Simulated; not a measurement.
# Layer-resolved density of states of CdS (0001), 6 units

The density of states of CdS (0001), 6 units, projected onto the atoms of each layer (PBE, 12 × 12 k-points in the plane). Symbols along the top name the layers, the dashed line is the Fermi level. The brightest or darkest 1 % of values share one colour.

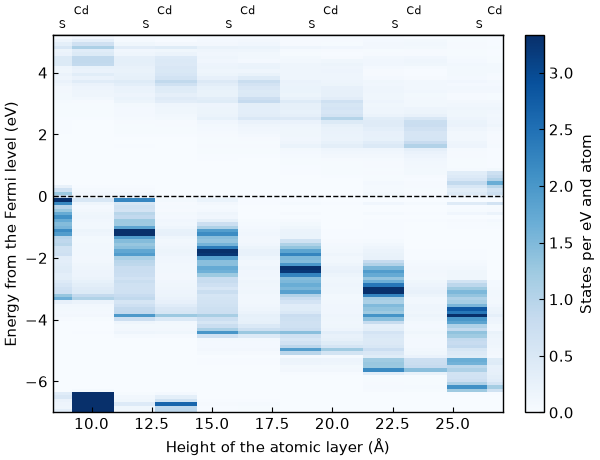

Within 1 eV of the Fermi level the S layer at 8.8 Å has the most states, 1.53 per eV and atom, and the Cd layers at 16.5 and 19.9 Å the fewest, 0.01. Only some of the empty bands were computed, so the map stops below the last of them and may lack states near its top.

Measured cost: 22 s on 8 threads of Arm Neoverse V2, shared host (SCF and DOS, PBE, CdS, 12 atoms, k-mesh 12×12×1, cutoff 420 eV).
